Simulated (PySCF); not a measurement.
# Geometry relaxation, with input and output: BSiH₅O₆ (part 1 of 2)

The run: geometry relaxation of BSiH₅O₆, SMILES OB(O)O[Si](O)(O)O. Method and program: PBE0-D3(BJ)/def2-SVP geometry optimisation, gas phase (PySCF 2.14.0).

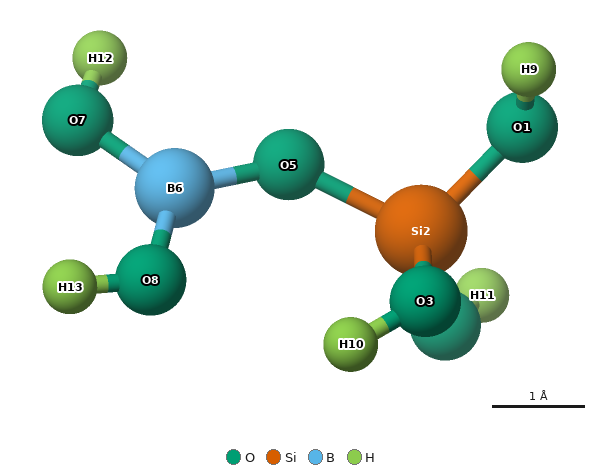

**Figure 1.** The starting structure (ball-and-stick view, seen at a tilt; atoms are numbered from 1 in the order of the input). Bond lengths as drawn: B–O 1.34 to 1.37 Å, H–O 0.91 to 0.98 Å and O–Si 1.59 to 1.64 Å.

## Input file
```
{"job": {"xc": "PBE0", "basis": "def2-SVP", "d3": "d3bj", "grid": 2, "kind": "geom", "shake": 0.01}, "charge": 0, "multiplicity": 1}
O     -2.354270     0.345859    -0.816434
Si    -1.212116    -0.099135     0.196457
O     -1.101251    -1.709650     0.215731
O     -1.553273     0.462580     1.666938
O      0.187433     0.594767    -0.314799
B      1.477981     0.241342    -0.256460
O      2.472171     1.069413    -0.695646
O      1.854801    -0.983270     0.224236
H     -2.382234     0.038356    -1.692053
H     -0.248379    -2.066814     0.531559
H     -2.039245     1.297230     1.757464
H      2.150863     1.913491    -1.013835
H      2.757730    -1.121541     0.204246
```

The first line tells a small driver script what to run in PySCF; the rest is the geometry in Å.

Launch command:
```bash
OMP_NUM_THREADS=1 python <driver script> task.json out
```

## Output
```
step   0  E = -767.97470943  max force = 0.063711
step   1  E = -767.98387168  max force = 0.006263
step   2  E = -767.98411695  max force = 0.002201
step   3  E = -767.98423489  max force = 0.001773
step   4  E = -767.98428037  max force = 0.001510
step   5  E = -767.98431782  max force = 0.000766
step   6  E = -767.98433755  max force = 0.000651
step   7  E = -767.98436240  max force = 0.000664
step   8  E = -767.98437684  max force = 0.000615
step   9  E = -767.98439084  max force = 0.000623
step  10  E = -767.98440699  max force = 0.000984
step  11  E = -767.98443646  max force = 0.001611
step  12  E = -767.98451168  max force = 0.002248
step  13  E = -767.98464743  max force = 0.002962
step  14  E = -767.98479019  max force = 0.001727
step  15  E = -767.98487966  max force = 0.001187
step  16  E = -767.98497406  max force = 0.001930
step  17  E = -767.98506182  max force = 0.001786
step  18  E = -767.98518495  max force = 0.001860
step  19  E = -767.98527025  max force = 0.001242
step  20  E = -767.98531888  max force = 0.001256
step  21  E = -767.98534417  max force = 0.000870
step  22  E = -767.98536546  max force = 0.001036
step  23  E = -767.98538792  max force = 0.000795
step  24  E = -767.98541412  max force = 0.001310
step  25  E = -767.98542225  max force = 0.000833
step  26  E = -767.98542548  max force = 0.000244
optimisation converged
```

## Trajectory as extended XYZ (Å, eV, eV/Å), 27 frames, from step=0 to step=26
```
13
Properties=species:S:1:pos:R:3:forces:R:3 step=0 energy=-20897.65627
O    -2.3543    0.3459   -0.8164   -1.4955   1.2134   0.5736
Si   -1.2121   -0.0991    0.1965    0.6806  -0.2009   0.3113
O    -1.1013   -1.7096    0.2157    0.8719  -1.1939   0.2727
O    -1.5533    0.4626    1.6669   -0.5865   0.8585   1.1259
O     0.1874    0.5948   -0.3148    0.1087   0.4038  -0.2251
B     1.4780    0.2413   -0.2565    0.9764  -0.0893  -0.1449
O     2.4722    1.0694   -0.6956    0.1363  -0.1232   0.0749
O     1.8548   -0.9833    0.2242   -3.2761   0.2486   0.2013
H    -2.3822    0.0384   -1.6921   -0.0335  -0.6220  -1.7002
H    -0.2484   -2.0668    0.5316   -0.5098   0.2518  -0.2662
H    -2.0393    1.2972    1.7575    0.3015  -0.4873  -0.0998
H     2.1509    1.9135   -1.0138   -0.1655   0.1369  -0.0454
H     2.7577   -1.1215    0.2042    2.9916  -0.3964  -0.0779
13
Properties=species:S:1:pos:R:3:forces:R:3 step=1 energy=-20897.90559
O    -2.4434    0.3669   -0.7941   -0.2440   0.1020  -0.0710
Si   -1.2122   -0.0636    0.1898    0.2726  -0.1811   0.0427
O    -0.9729   -1.6845    0.1836   -0.3221   0.0430   0.0462
O    -1.5612    0.4909    1.6923    0.0853  -0.1600   0.0361
O     0.1935    0.6597   -0.3519    0.1334   0.0898  -0.0240
B     1.4807    0.2237   -0.2572   -0.3053   0.0706  -0.0162
O     2.5215    0.9908   -0.6791    0.0753  -0.0241   0.0078
O     1.7286   -1.0184    0.2684    0.0096  -0.0019   0.0146
H    -2.4538    0.0370   -1.6952    0.0520  -0.0346  -0.0068
H    -0.0766   -1.9400    0.4305    0.2096   0.0110  -0.0383
H    -2.0768    1.2949    1.7533   -0.1067   0.1500  -0.0170
H     2.2146    1.8392   -1.0131   -0.0067   0.0082  -0.0053
H     2.6681   -1.2139    0.2802    0.1470  -0.0729   0.0313
13
Properties=species:S:1:pos:R:3:forces:R:3 step=2 energy=-20897.91226
O    -2.4590    0.3799   -0.7775   -0.1132   0.0793  -0.0370
Si   -1.2125   -0.0684    0.1856    0.1122  -0.0363   0.0462
O    -0.9954   -1.6907    0.1630   -0.0148  -0.0319   0.0334
O    -1.5444    0.4749    1.6965   -0.0060  -0.0013   0.0442
O     0.1929    0.6554   -0.3613    0.0590  -0.0207  -0.0523
B     1.4797    0.2249   -0.2543   -0.0656   0.0328   0.0928
O     2.5212    0.9810   -0.6967    0.0212   0.0068  -0.0267
O     1.7442   -0.9944    0.3203   -0.0663  -0.0198  -0.0419
H    -2.4739    0.0529   -1.6799    0.0311  -0.0268  -0.0122
H    -0.0837   -1.9478    0.3613    0.0436   0.0207  -0.0178
H    -2.0587    1.2834    1.7635   -0.0065  -0.0083  -0.0242
H     2.2130    1.8163   -1.0615    0.0038   0.0067  -0.0037
H     2.6869   -1.1847    0.3485    0.0015  -0.0011  -0.0008
13
Properties=species:S:1:pos:R:3:forces:R:3 step=3 energy=-20897.91547
O    -2.4692    0.3638   -0.7704    0.0028   0.0505   0.0004
Si   -1.2084   -0.0644    0.1900   -0.0575  -0.0629   0.0329
O    -0.9699   -1.6833    0.1783    0.0314  -0.0309   0.0279
O    -1.5437    0.4830    1.6992   -0.0435   0.0912   0.0291
O     0.1873    0.6718   -0.3660    0.0485   0.0688  -0.0462
B     1.4690    0.2348   -0.2544    0.0625  -0.0600  -0.0148
O     2.5290    0.9740   -0.6846   -0.0767   0.0305   0.0110
O     1.7128   -1.0010    0.2961    0.0678  -0.0443   0.0208
H    -2.4733    0.0246   -1.6689    0.0116  -0.0157  -0.0089
H    -0.0427   -1.9146    0.3457   -0.0314   0.0176  -0.0258
H    -2.0742    1.2840    1.7552    0.0383  -0.0770  -0.0156
H     2.2408    1.8194   -1.0430    0.0098   0.0062  -0.0013
H     2.6528   -1.2095    0.3304   -0.0635   0.0261  -0.0095
13
Properties=species:S:1:pos:R:3:forces:R:3 step=4 energy=-20897.91671
O    -2.4646    0.3624   -0.7721    0.0249   0.0172   0.0069
Si   -1.2072   -0.0642    0.1959   -0.0754  -0.0132  -0.0010
O    -0.9697   -1.6835    0.1978    0.0324  -0.0020   0.0328
O    -1.5459    0.4982    1.6993   -0.0033   0.0326   0.0051
O     0.1898    0.6676   -0.3664   -0.0527  -0.0271   0.0243
B     1.4693    0.2252   -0.2568    0.0777   0.0445  -0.0685
O     2.5190    0.9854   -0.6748    0.0261  -0.0343   0.0292
O     1.7183   -1.0202    0.2706    0.0253   0.0309  -0.0021
H    -2.4614    0.0123   -1.6668   -0.0003  -0.0051  -0.0018
H    -0.0387   -1.9084    0.3526   -0.0214  -0.0133  -0.0259
H    -2.0795    1.2967    1.7416    0.0049  -0.0259  -0.0032
H     2.2222    1.8352   -1.0155   -0.0067  -0.0171   0.0094
H     2.6589   -1.2239    0.3020   -0.0315   0.0128  -0.0053
13
Properties=species:S:1:pos:R:3:forces:R:3 step=5 energy=-20897.91773
O    -2.4647    0.3599   -0.7698    0.0190  -0.0072   0.0020
Si   -1.2093   -0.0665    0.2012   -0.0241   0.0205  -0.0211
O    -0.9732   -1.6864    0.2133    0.0083   0.0271   0.0265
O    -1.5461    0.5087    1.7006    0.0341  -0.0301  -0.0113
O     0.1874    0.6630   -0.3695   -0.0199  -0.0394   0.0160
B     1.4696    0.2243   -0.2663    0.0178   0.0274   0.0147
O     2.5217    0.9894   -0.6670    0.0043  -0.0088  -0.0058
O     1.7205   -1.0240    0.2520   -0.0169   0.0015  -0.0108
H    -2.4599    0.0018   -1.6615   -0.0071   0.0026   0.0048
H    -0.0405   -1.9119    0.3531    0.0039  -0.0145  -0.0180
H    -2.0831    1.3040    1.7341   -0.0291   0.0253   0.0034
H     2.2267    1.8438   -0.9969   -0.0026   0.0003  -0.0003
H     2.6611   -1.2232    0.2841    0.0122  -0.0047   0.0001
13
Properties=species:S:1:pos:R:3:forces:R:3 step=6 energy=-20897.91827
O    -2.4655    0.3574   -0.7667    0.0207  -0.0150   0.0019
Si   -1.2101   -0.0658    0.2060    0.0047   0.0270  -0.0237
O    -0.9731   -1.6853    0.2285    0.0038   0.0219   0.0165
O    -1.5453    0.5191    1.7020    0.0185  -0.0122  -0.0119
O     0.1868    0.6600   -0.3698   -0.0030  -0.0335   0.0236
B     1.4704    0.2237   -0.2692   -0.0096   0.0013   0.0032
O     2.5225    0.9918   -0.6631   -0.0010   0.0071  -0.0058
O     1.7223   -1.0299    0.2359   -0.0220  -0.0018  -0.0030
H    -2.4611   -0.0081   -1.6556   -0.0109   0.0052   0.0059
H    -0.0378   -1.9116    0.3489    0.0008  -0.0064  -0.0105
H    -2.0892    1.3105    1.7291   -0.0183   0.0086   0.0056
H     2.2274    1.8494   -0.9846   -0.0005   0.0040  -0.0025
H     2.6630   -1.2284    0.2662    0.0168  -0.0063   0.0008
13
Properties=species:S:1:pos:R:3:forces:R:3 step=7 energy=-20897.91894
O    -2.4663    0.3518   -0.7591    0.0142  -0.0140  -0.0007
Si   -1.2095   -0.0615    0.2160    0.0342   0.0186  -0.0176
O    -0.9706   -1.6796    0.2618   -0.0116  -0.0035  -0.0008
O    -1.5421    0.5437    1.7043   -0.0043   0.0228  -0.0105
O     0.1876    0.6542   -0.3705    0.0097  -0.0112   0.0231
B     1.4723    0.2190   -0.2791   -0.0338  -0.0126   0.0050
O     2.5232    0.9966   -0.6563   -0.0002   0.0096  -0.0087
O     1.7251   -1.0452    0.1988   -0.0048  -0.0017  -0.0041
H    -2.4669   -0.0291   -1.6415   -0.0124   0.0057   0.0064
H    -0.0317   -1.9083    0.3438   -0.0001   0.0056   0.0027
H    -2.1038    1.3237    1.7205   -0.0005  -0.0176   0.0078
H     2.2269    1.8613   -0.9571    0.0003   0.0033  -0.0035
H     2.6660   -1.2439    0.2259    0.0094  -0.0049   0.0009
13
Properties=species:S:1:pos:R:3:forces:R:3 step=8 energy=-20897.91933
O    -2.4647    0.3498   -0.7521    0.0012  -0.0042  -0.0061
Si   -1.2077   -0.0562    0.2254    0.0316   0.0131  -0.0065
O    -0.9710   -1.6736    0.2896   -0.0092  -0.0198  -0.0080
O    -1.5407    0.5651    1.7067   -0.0026   0.0307  -0.0045
O     0.1905    0.6501   -0.3673    0.0112   0.0054   0.0286
B     1.4754    0.2142   -0.2869   -0.0280  -0.0267  -0.0174
O     2.5243    0.9985   -0.6558    0.0005   0.0109  -0.0029
O     1.7301   -1.0590    0.1656   -0.0007   0.0004   0.0046
H    -2.4728   -0.0428   -1.6292   -0.0085   0.0020   0.0046
H    -0.0315   -1.9064    0.3480    0.0023   0.0084   0.0056
H    -2.1187    1.3332    1.7161    0.0023  -0.0214   0.0054
H     2.2259    1.8685   -0.9391    0.0014   0.0014  -0.0034
H     2.6712   -1.2586    0.1864   -0.0015  -0.0003   0.0000
13
Properties=species:S:1:pos:R:3:forces:R:3 step=9 energy=-20897.91972
O    -2.4631    0.3501   -0.7379   -0.0112   0.0126  -0.0074
Si   -1.2032   -0.0462    0.2395    0.0047  -0.0140   0.0131
O    -0.9684   -1.6628    0.3253   -0.0140  -0.0287  -0.0165
O    -1.5343    0.5949    1.7126    0.0067   0.0320   0.0015
O     0.1952    0.6478   -0.3617    0.0122   0.0320   0.0148
B     1.4785    0.2058   -0.3015   -0.0060  -0.0148  -0.0169
O     2.5264    0.9952   -0.6630   -0.0014  -0.0024  -0.0020
O     1.7319   -1.0772    0.1231    0.0151  -0.0002   0.0039
H    -2.4849   -0.0578   -1.6074   -0.0008  -0.0057   0.0020
H    -0.0285   -1.8999    0.3518    0.0039   0.0090   0.0106
H    -2.1393    1.3418    1.7167    0.0001  -0.0190   0.0006
H     2.2277    1.8719   -0.9244    0.0013  -0.0033  -0.0021
H     2.6725   -1.2807    0.1346   -0.0107   0.0025  -0.0017
13
Properties=species:S:1:pos:R:3:forces:R:3 step=10 energy=-20897.92016
O    -2.4594    0.3570   -0.7142   -0.0241   0.0313  -0.0080
Si   -1.1959   -0.0299    0.2623   -0.0330  -0.0383   0.0310
O    -0.9672   -1.6463    0.3725   -0.0066  -0.0245  -0.0238
O    -1.5232    0.6370    1.7245    0.0283   0.0228   0.0113
O     0.2036    0.6479   -0.3490    0.0114   0.0506   0.0064
B     1.4830    0.1935   -0.3230    0.0223  -0.0072  -0.0275
O     2.5305    0.9836   -0.6851   -0.0031  -0.0126   0.0024
O     1.7329   -1.1015    0.0651    0.0164  -0.0009   0.0101
H    -2.5021   -0.0721   -1.5723    0.0090  -0.0166  -0.0014
H    -0.0288   -1.8906    0.3627    0.0043   0.0044   0.0113
H    -2.1690    1.3484    1.7253   -0.0099  -0.0089  -0.0068
H     2.2338    1.8688   -0.9190    0.0013  -0.0058  -0.0012
H     2.6718   -1.3131    0.0577   -0.0163   0.0057  -0.0038
13
Properties=species:S:1:pos:R:3:forces:R:3 step=11 energy=-20897.92096
O    -2.4522    0.3777   -0.6669   -0.0346   0.0544  -0.0073
Si   -1.1807    0.0025    0.3043   -0.0828  -0.0742   0.0498
O    -0.9634   -1.6140    0.4465    0.0008  -0.0093  -0.0366
O    -1.4958    0.7097    1.7497    0.0623   0.0106   0.0228
O     0.2205    0.6540   -0.3237    0.0084   0.0751  -0.0067
B     1.4883    0.1720   -0.3631    0.0587   0.0097  -0.0270
O     2.5375    0.9524   -0.7416   -0.0068  -0.0266   0.0045
O     1.7248   -1.1393   -0.0250    0.0174  -0.0047   0.0132
H    -2.5327   -0.0884   -1.5023    0.0208  -0.0332  -0.0042
H    -0.0308   -1.8718    0.3796    0.0007  -0.0029   0.0138
H    -2.2138    1.3473    1.7566   -0.0270   0.0019  -0.0161
H     2.2505    1.8505   -0.9358    0.0002  -0.0089   0.0003
H     2.6581   -1.3699   -0.0710   -0.0181   0.0080  -0.0065
13
Properties=species:S:1:pos:R:3:forces:R:3 step=12 energy=-20897.92301
O    -2.4410    0.4147   -0.6117   -0.0361   0.0692  -0.0052
Si   -1.1612    0.0422    0.3509   -0.1156  -0.1030   0.0532
O    -0.9623   -1.5768    0.5080    0.0045   0.0171  -0.0482
O    -1.4570    0.7828    1.7831    0.0954   0.0082   0.0300
O     0.2437    0.6688   -0.2885    0.0045   0.0823  -0.0123
B     1.4912    0.1495   -0.4056    0.0812   0.0209  -0.0280
O     2.5411    0.9054   -0.8294   -0.0082  -0.0316   0.0075
O     1.7064   -1.1734   -0.1002    0.0135  -0.0076   0.0157
H    -2.5638   -0.0897   -1.4189    0.0275  -0.0484  -0.0033
H    -0.0378   -1.8499    0.3988   -0.0040  -0.0129   0.0146
H    -2.2481    1.3255    1.8162   -0.0457   0.0068  -0.0185
H     2.2705    1.8138   -0.9971   -0.0017  -0.0086   0.0030
H     2.6287   -1.4301   -0.1983   -0.0153   0.0078  -0.0085
13
Properties=species:S:1:pos:R:3:forces:R:3 step=13 energy=-20897.92670
O    -2.4022    0.5190   -0.4899   -0.0165   0.0658  -0.0089
Si   -1.1076    0.1421    0.4545   -0.1074  -0.1032   0.0064
O    -0.9733   -1.4848    0.6353    0.0192   0.0458  -0.0635
O    -1.3412    0.9647    1.8523    0.1523   0.0031   0.0475
O     0.3136    0.7009   -0.2040   -0.0735   0.0955  -0.0160
B     1.4879    0.0952   -0.5074    0.1064   0.0042  -0.0104
O     2.5196    0.7848   -1.0663   -0.0039  -0.0361   0.0019
O     1.6474   -1.2463   -0.2521   -0.0291   0.0054   0.0193
H    -2.6308   -0.0798   -1.2041    0.0409  -0.0708   0.0026
H    -0.0755   -1.8049    0.4520   -0.0206  -0.0155   0.0257
H    -2.2449    1.2448    2.0126   -0.0645   0.0074  -0.0006
H     2.2925    1.7120   -1.1900   -0.0024  -0.0051   0.0083
H     2.5248   -1.5648   -0.4852   -0.0010   0.0034  -0.0122
13
Properties=species:S:1:pos:R:3:forces:R:3 step=14 energy=-20897.93058
O    -2.3909    0.5685   -0.4685   -0.0005   0.0630   0.0099
Si   -1.0966    0.1640    0.4658   -0.0761  -0.0886  -0.0005
O    -0.9922   -1.4716    0.5878    0.0062   0.0888  -0.0346
O    -1.2983    0.9596    1.8848    0.0851  -0.0027   0.0121
O     0.3312    0.7271   -0.1774   -0.0671   0.0271  -0.0532
B     1.4811    0.0907   -0.5134    0.0856   0.0256   0.0150
O     2.4922    0.7373   -1.1547   -0.0035  -0.0275   0.0098
O     1.6378   -1.2395   -0.2023   -0.0039   0.0051   0.0019
H    -2.6293   -0.0399   -1.1721    0.0284  -0.0533   0.0109
H    -0.0849   -1.7902    0.4563   -0.0091  -0.0362   0.0136
H    -2.2061    1.1976    2.0872   -0.0477   0.0034   0.0185
H     2.2705    1.6602   -1.3147   -0.0029  -0.0001   0.0093
H     2.4960   -1.5810   -0.4713    0.0054  -0.0048  -0.0127
```

Timing: the PBE0-D3(BJ)/def2-SVP geometry optimisation behind this (13 atoms in its input) took 4.8 min on one thread of Arm Neoverse V2, with a peak memory of 0.78 GiB. The host was shared with other jobs.
